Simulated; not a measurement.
Single-point calculation of C5H10O (charge +1)

System: C5H10O, charge +1, multiplicity 2.
Method: revPBE/6-31G*, UKS.

The geometry is that of the parent species in another charge or spin state. The geometry comes from this level: PBE0-D4/def2-TZVP.

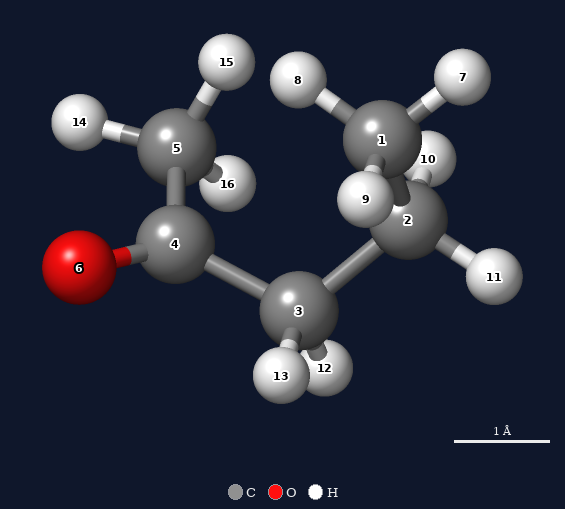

**Figure 1.** The structure (ball-and-stick view, seen at a tilt; atoms are numbered from 1 in the order of the input). Bond lengths as drawn: C–C 1.51 to 1.53 Å, C–H 1.09 to 1.10 Å and C–O 1.21 Å.

## Summary

```json
{"quantity": "outcome", "value": "converged"}
{"quantity": "total energy", "value": "−271.363407 hartree"}
{"quantity": "basis functions", "value": "104"}
{"quantity": "⟨S²⟩", "value": "0.753"}
{"quantity": "SCF solution under orbital rotations", "value": "stable"}
{"quantity": "HOMO (either spin)", "value": "−12.97 eV"}
{"quantity": "LUMO (either spin)", "value": "−12.21 eV"}
{"quantity": "hardware", "value": "1 thread of Arm Neoverse V2, 24 GiB of memory available, shared host"}
{"quantity": "wall time", "value": "21 s"}
{"quantity": "peak memory", "value": "0.44 GiB"}
```

## Input file
```yaml
crystal:
  periodic: [false, false, false]
  atoms:
    - {symbol: C, position_ang: [-0.554370, 1.791640, 0.172880]}
    - {symbol: C, position_ang: [-0.968650, 0.532300, -0.569370]}
    - {symbol: C, position_ang: [0.223760, -0.267360, -1.090970]}
    - {symbol: C, position_ang: [1.148180, -0.765900, -0.004170]}
    - {symbol: C, position_ang: [0.536060, -1.611660, 1.083050]}
    - {symbol: O, position_ang: [2.325280, -0.500640, -0.004250]}
    - {symbol: H, position_ang: [-1.425360, 2.352640, 0.517910]}
    - {symbol: H, position_ang: [0.060420, 1.561900, 1.047690]}
    - {symbol: H, position_ang: [0.035570, 2.448760, -0.471150]}
    - {symbol: H, position_ang: [-1.585170, -0.099570, 0.078090]}
    - {symbol: H, position_ang: [-1.602870, 0.798330, -1.420040]}
    - {symbol: H, position_ang: [-0.139370, -1.143150, -1.642430]}
    - {symbol: H, position_ang: [0.823220, 0.334760, -1.777260]}
    - {symbol: H, position_ang: [1.323700, -2.078310, 1.671700]}
    - {symbol: H, position_ang: [-0.070470, -0.981680, 1.740710]}
    - {symbol: H, position_ang: [-0.129930, -2.372080, 0.667610]}
basis:
  gaussian:
    orbitals: 6-31G_st_-spherical.json
total_charge: 1
magnetization:
  spin_polarized: true
  initial_magnetization: 1
hamiltonian:
  xc: {name: revPBE}
accuracy: high
output:
  orbitals: {seedname: orbitals}
```

Launched with:
```bash
dft run molecule.yaml --threads 1 --pin off --max-ram 3480MiB --events-out events.jsonl --progress --plain --runs-dir runs
```

## The program's output
```
Functional definition: revPBE
  name "revPBE"
  parameter kappa = 1.245
  parameter beta = 0.06672455060314922
  exchange = pbe_x(kappa = kappa, mu = beta*pi^2/3)
  correlation = pbe_c(beta = beta)
2672 factors; integrals over basis functions are off by at most 3.5e-9 eV
mean field evaluation 1: about -7368.8673 eV, gradient 5.6e1 eV
mean field evaluation 2: about -7334.5936 eV, gradient 9.2e1 eV
mean field evaluation 4: about -7383.1645 eV, gradient 1.5e1 eV
mean field evaluation 8: about -7384.1733 eV, gradient 4.8e-1 eV
mean field evaluation 16: about -7384.1745 eV, gradient 4.1e-4 eV
mean field evaluation 32: about -7378.5432 eV, gradient 2.2e1 eV
mean field -7384.17448765 eV, -271.3634072480 hartree, gradient 2.5e-8 eV, S^2 0.752856; 3 other end points of the search recorded, 0 dependent functions left out
reference -7384.17449087 eV, -271.3634073661 hartree; 24, 23 occupied and 80, 81 virtual orbitals, 2672 factors
Total energy: -7384.17449087 eV, -271.3634073661 hartree
```
